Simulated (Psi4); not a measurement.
# One shape, several levels: TlF (SMILES [F][Tl])

Wanted: a comparison of 6 runs (BHLYP/def2-TZVPPD, BLYP/def2-TZVPPD, CAM-B3LYP/def2-TZVPPD, PBE/def2-TZVPPD, TPSS/def2-TZVPPD, r2SCAN/def2-TZVPPD) of TlF. 

The calculation is run with Psi4 1.11.

1 further run of the same task is left out (it didn't finish).

### Step 1. The structure to begin with

The species is TlF (2 atoms), meant as a singlet with charge 0. SMILES: `[F][Tl]`. The F1–Tl2 distance was set to 2.710 Å, away from the relaxed value.

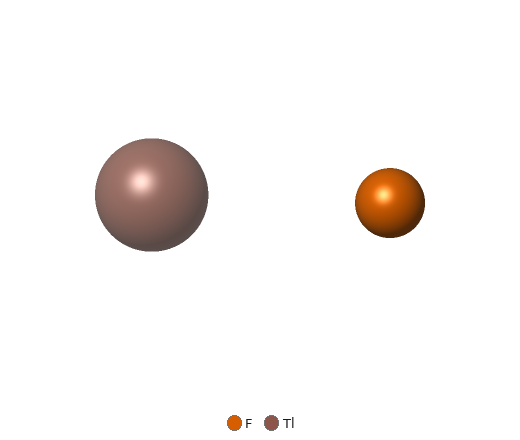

Viewed from a chosen angle; fluorine orange, thallium brown.

### Step 2. Energy and forces at BHLYP/def2-TZVPPD (core potential) (run 1)

Input file ftl.xyz:

```xyz
2
FTl
F      0.000000     0.000000    -0.625362
Tl     0.000000     0.000000     2.084438
```

Input file ftl.py:

```python
import psi4

psi4.set_memory(1600000000)
psi4.set_num_threads(1)
psi4.set_output_file('ftl.out', False)

with open('ftl.xyz') as f:
    atoms = ''.join(f.readlines()[2:])
m = psi4.geometry('0 1\n' + atoms + 'symmetry c1\nno_reorient\nno_com')

psi4.set_options({
    'reference': 'rks',
    'puream': True,
    'e_convergence': 1e-09,
    'd_convergence': 1e-08,
    'scf_type': 'pk',
    'dft_radial_points': 99,
    'dft_spherical_points': 590,
})

e_tot, wfn = psi4.gradient("bhhlyp/def2-TZVPPD", molecule=m, return_wfn=True)
psi4.oeprop(wfn, "WIBERG_LOWDIN_INDICES", "MAYER_INDICES", "DIPOLE")
print('gradient / Eh bohr^-1')
print(e_tot.np.round(6))
print(f'energy = {wfn.energy():.10f} Eh')
```

Command:

```console
python ftl.py
```

ftl.out:

```text
[...]
    !!!  WARNING: ECP capability is in beta. Please check occupations closely.  !!!
[...]
  Running in c1 symmetry.
[...]
  Nuclear repulsion =   36.908440776673558
[...]
  Multiplicity = 1
[...]
  Nalpha       = 15
  Nbeta        = 15
[...]
    Number of basis functions: 96
[...]
   @RKS iter   1:  -272.07191518689325   -1.18988e+00   7.06684e-03 DIIS/ADIIS
[...]
   @RKS iter  13:  -272.25518087841584   -5.11591e-13   9.85292e-10 DIIS
[...]
    Orbital Energies [Eh]
    ---------------------
    Doubly Occupied:
       1A    -25.107311     2A     -5.313233     3A     -3.231151
       4A     -3.231151     5A     -3.225388     6A     -1.100152
       7A     -0.779802     8A     -0.779802     9A     -0.773250
      10A     -0.773250    11A     -0.770946    12A     -0.459373
      13A     -0.316505    14A     -0.316505    15A     -0.313312
[...]
  @RKS Final Energy:  -272.25518087841584
   => Energetics <=
    Nuclear Repulsion Energy =             36.9084407766735580
    One-Electron Energy =                -515.9024846593497386
    Two-Electron Energy =                 220.0025627305880676
    DFT Exchange-Correlation Energy =     -13.2636997263277348
    Empirical Dispersion Energy =           0.0000000000000000
    VV10 Nonlocal Energy =                  0.0000000000000000
    Total Energy =                       -272.2551808784158425
[...]
  -Total Gradient:
     Atom            X                  Y                   Z
    ------   -----------------  -----------------  -----------------
       1       -0.000000000064    -0.000000000013    -0.045551034835
       2        0.000000000064     0.000000000013     0.045558886913
[...]
 Multipole Moments:
 ------------------------------------------------------------------------------------
     Multipole            Electronic (a.u.)      Nuclear  (a.u.)        Total (a.u.)
 ------------------------------------------------------------------------------------
 L = 1.  Multiply by 2.5417464519 to convert [e a0] to [Debye]
 Dipole X            :          0.0000000            0.0000000            0.0000000
 Dipole Y            :          0.0000000            0.0000000            0.0000000
 Dipole Z            :        -68.6449534           72.0834897            3.4385363
 Magnitude           :                                                    3.4385363
[...]
```

On the terminal:

```text
Memory set to   1.490 GiB by Python driver.
  Threads set to 1 by Python driver.
gradient / Eh bohr^-1
[[-0.       -0.       -0.045551]
 [ 0.        0.        0.045559]]
energy = -272.2551808784 Eh
```

It took 20 s on 1 thread of Intel Xeon Platinum 8375C at 2.90GHz (Ice Lake), shared host; peak memory 0.63 GiB.

### Step 3. Energy and forces at BLYP/def2-TZVPPD (core potential) (run 2)

Input file calc.inp:

```
memory 1.6 GB

molecule {
  F      0.000000     0.000000    -0.625362
  Tl     0.000000     0.000000     2.084438
  units angstrom
  symmetry c1
}

set {
  basis                def2-TZVPPD
  puream               true
  e_convergence        1e-09
  d_convergence        1e-08
  scf_type             pk
  dft_radial_points    99
  dft_spherical_points 590
}

result, w = gradient('blyp', return_wfn=True)
```

Command:

```console
psi4 -i calc.inp -o calc.out -n 1
```

calc.out:

```text
[...]
    !!!  WARNING: ECP capability is in beta. Please check occupations closely.  !!!
[...]
  Running in c1 symmetry.
[...]
  Nuclear repulsion =   36.908440776673551
[...]
  Multiplicity = 1
[...]
  Nalpha       = 15
  Nbeta        = 15
[...]
    Number of basis functions: 96
[...]
   @RKS iter   1:  -272.18406450101475   -9.04650e-01   7.98450e-03 DIIS/ADIIS
[...]
   @RKS iter  15:  -272.41591327094540   -3.29692e-12   8.77751e-10 DIIS
[...]
    Orbital Energies [Eh]
    ---------------------
    Doubly Occupied:
       1A    -24.127404     2A     -4.880953     3A     -2.891464
       4A     -2.891464     5A     -2.885268     6A     -0.871982
       7A     -0.615370     8A     -0.615370     9A     -0.608573
      10A     -0.608573    11A     -0.605986    12A     -0.382384
      13A     -0.212671    14A     -0.199332    15A     -0.199332
[...]
  @RKS Final Energy:  -272.41591327094540
   => Energetics <=
    Nuclear Repulsion Energy =             36.9084407766735509
    One-Electron Energy =                -515.4851541181469656
    Two-Electron Energy =                 231.5069687161804382
    DFT Exchange-Correlation Energy =     -25.3461686456524333
    Empirical Dispersion Energy =           0.0000000000000000
    VV10 Nonlocal Energy =                  0.0000000000000000
    Total Energy =                       -272.4159132709453957
[...]
 Multipole Moments:
 ------------------------------------------------------------------------------------
     Multipole            Electronic (a.u.)      Nuclear  (a.u.)        Total (a.u.)
 ------------------------------------------------------------------------------------
 L = 1.  Multiply by 2.5417464519 to convert [e a0] to [Debye]
 Dipole X            :          0.0000000            0.0000000            0.0000000
 Dipole Y            :         -0.0000000            0.0000000           -0.0000000
 Dipole Z            :         36.0558647          -33.0559774            2.9998873
 Magnitude           :                                                    2.9998873
[...]
  -Total Gradient:
     Atom            X                  Y                   Z
    ------   -----------------  -----------------  -----------------
       1       -0.000000000021     0.000000000056    -0.039504307240
       2        0.000000000021    -0.000000000056     0.039521466624
[...]
```

It took 18 s on 1 thread of Intel Xeon Platinum 8375C at 2.90GHz (Ice Lake), shared host; peak memory 0.62 GiB.

Runs 3 to 4 aren't shown in full; the table further down has their settings and results.

### Step 4. Energy and gradient at TPSS/def2-TZVPPD (core potential) (run 5)

Input file job.dat:

```
memory 1600 mb

molecule {
  0 1
  F      0.00000000     0.00000000    -1.18176291
  Tl     0.00000000     0.00000000     3.93901694
  units bohr
  symmetry c1
  no_reorient
  no_com
}

set {
  basis                def2-TZVPPD
  puream               true
  e_convergence        1e-09
  d_convergence        1e-08
  scf_type             pk
  dft_radial_points    99
  dft_spherical_points 590
}

gradient('tpss')
print_variables()
```

Command:

```console
psi4 -n 1 job.dat job.out
```

job.out:

```text
[...]
    !!!  WARNING: ECP capability is in beta. Please check occupations closely.  !!!
[...]
  Running in c1 symmetry.
[...]
  Nuclear repulsion =   36.908440811022174
[...]
  Multiplicity = 1
[...]
  Nalpha       = 15
  Nbeta        = 15
[...]
    Number of basis functions: 96
[...]
   @RKS iter   1:  -272.14442636839914   -9.13814e-01   8.07371e-03 ADIIS/DIIS
[...]
   @RKS iter  14:  -272.38593369793864   -4.83169e-12   1.15646e-09 DIIS
[...]
    Orbital Energies [Eh]
    ---------------------
    Doubly Occupied:
       1A    -24.245752     2A     -4.904266     3A     -2.910881
       4A     -2.910881     5A     -2.904345     6A     -0.897736
       7A     -0.623006     8A     -0.623006     9A     -0.615861
      10A     -0.615861    11A     -0.613042    12A     -0.383344
      13A     -0.213044    14A     -0.199463    15A     -0.199463
[...]
  @RKS Final Energy:  -272.38593369793864
   => Energetics <=
    Nuclear Repulsion Energy =             36.9084408110221744
    One-Electron Energy =                -515.5980104796349224
    Two-Electron Energy =                 231.6302593754498957
    DFT Exchange-Correlation Energy =     -25.3266234047757983
    Empirical Dispersion Energy =           0.0000000000000000
    VV10 Nonlocal Energy =                  0.0000000000000000
    Total Energy =                       -272.3859336979386399
[...]
 Multipole Moments:
 ------------------------------------------------------------------------------------
     Multipole            Electronic (a.u.)      Nuclear  (a.u.)        Total (a.u.)
 ------------------------------------------------------------------------------------
 L = 1.  Multiply by 2.5417464519 to convert [e a0] to [Debye]
 Dipole X            :         -0.0000000            0.0000000           -0.0000000
 Dipole Y            :          0.0000000            0.0000000            0.0000000
 Dipole Z            :        -69.0491410           72.0834895            3.0343486
 Magnitude           :                                                    3.0343486
[...]
  -Total Gradient:
     Atom            X                  Y                   Z
    ------   -----------------  -----------------  -----------------
       1        0.000000000046    -0.000000000053    -0.042444889424
       2       -0.000000000046     0.000000000053     0.042415971335
[...]
```

Wall time 34 s (1 thread of Intel Xeon Platinum 8375C at 2.90GHz (Ice Lake), shared host); peak memory 0.7 GiB.

### Step 5. A single-point energy at r2SCAN/def2-TZVPPD (core potential) (run 6)

Input file job.py:

```python
import psi4

psi4.set_memory(1600000000)
psi4.set_num_threads(1)
psi4.set_output_file('psi4.out', False)

m = psi4.geometry("""
0 1
F      0.000000     0.000000    -0.625362
Tl     0.000000     0.000000     2.084438
units angstrom
symmetry c1
""")

psi4.set_options({
    'basis': 'def2-TZVPPD',
    'puream': True,
    'e_convergence': 1e-09,
    'd_convergence': 1e-08,
    'scf_type': 'pk',
    'dft_radial_points': 99,
    'dft_spherical_points': 590,
})

e = psi4.energy('r2scan', molecule=m)
print(f'total energy {e:.8f} hartree = {e * 27.211386:.5f} eV')
```

Command:

```console
python job.py
```

psi4.out:

```text
[...]
    !!!  WARNING: ECP capability is in beta. Please check occupations closely.  !!!
[...]
  Running in c1 symmetry.
[...]
  Nuclear repulsion =   36.908440776673551
[...]
  Multiplicity = 1
[...]
  Nalpha       = 15
  Nbeta        = 15
[...]
    Number of basis functions: 96
[...]
   @RKS iter   1:  -272.22687205300252   -9.47762e-01   7.93793e-03 DIIS/ADIIS
[...]
   @RKS iter  14:  -272.45915366922191   -1.47793e-12   2.78033e-09 DIIS
[...]
    Orbital Energies [Eh]
    ---------------------
    Doubly Occupied:
       1A    -24.313882     2A     -4.993875     3A     -2.976858
       4A     -2.976858     5A     -2.970319     6A     -0.925552
       7A     -0.645015     8A     -0.645015     9A     -0.637833
      10A     -0.637833    11A     -0.634954    12A     -0.395214
      13A     -0.218962    14A     -0.206241    15A     -0.206241
[...]
  @RKS Final Energy:  -272.45915366922191
   => Energetics <=
    Nuclear Repulsion Energy =             36.9084407766735509
    One-Electron Energy =                -515.8249764827809258
    Two-Electron Energy =                 231.8881004320394368
    DFT Exchange-Correlation Energy =     -25.4307183951539990
    Empirical Dispersion Energy =           0.0000000000000000
    VV10 Nonlocal Energy =                  0.0000000000000000
    Total Energy =                       -272.4591536692219051
[...]
 Multipole Moments:
 ------------------------------------------------------------------------------------
     Multipole            Electronic (a.u.)      Nuclear  (a.u.)        Total (a.u.)
 ------------------------------------------------------------------------------------
 L = 1.  Multiply by 2.5417464519 to convert [e a0] to [Debye]
 Dipole X            :         -0.0000000            0.0000000           -0.0000000
 Dipole Y            :          0.0000000            0.0000000            0.0000000
 Dipole Z            :         36.1595780          -33.0559774            3.1036005
 Magnitude           :                                                    3.1036005
[...]
```

The script printed:

```text
Memory set to   1.490 GiB by Python driver.
  Threads set to 1 by Python driver.
total energy -272.45915367 hartree = -7413.99120 eV
```

Run time: 25 s. Hardware: 1 thread of Intel Xeon Platinum 8375C at 2.90GHz (Ice Lake), shared host; peak memory 0.69 GiB.

### Step 6. All runs side by side

| run | level | task | energy (Eh) | dipole moment (D) | HOMO energy (eV) | LUMO energy (eV) | wall time |
| --- | --- | --- | --- | --- | --- | --- | --- |
| 1 | BHLYP/def2-TZVPPD (core potential) | gradient | -272.255181 | 8.74 | -8.53 | -1.87 | 20 s |
| 2 | BLYP/def2-TZVPPD (core potential) | gradient | -272.415913 | 7.62 | -5.42 | -3.03 | 18 s |
| 3 | CAM-B3LYP/def2-TZVPPD (core potential) | energy | -272.363302 | 8.47 | -8.48 | -1.67 | 14 s |
| 4 | PBE/def2-TZVPPD (core potential) | gradient | -272.372839 | 7.62 | -5.44 | -3.00 | 17 s |
| 5 | TPSS/def2-TZVPPD (core potential) | gradient | -272.385934 | 7.71 | -5.43 | -2.84 | 34 s |
| 6 | r2SCAN/def2-TZVPPD (core potential) | energy | -272.459154 | 7.89 | -5.61 | -2.71 | 25 s |

### Step 7. Summary of results

```
            quantity          value
 run 6: total energy  -272.45915 Eh
run 6: dipole moment         7.89 D
  run 6: HOMO energy       -5.61 eV
  run 6: LUMO energy       -2.71 eV
run 6: HOMO–LUMO gap        2.90 eV
```

What this shows: The dipole moment (its size) runs from 7.62 D (PBE/def2-TZVPPD) to 8.74 D (BHLYP/def2-TZVPPD). The HOMO–LUMO gap runs from 2.39 eV (BLYP/def2-TZVPPD) to 6.81 eV (CAM-B3LYP/def2-TZVPPD). Totals of different functionals can't be ranked against each other. All runs together took 2.1 min, the longest 34 s.
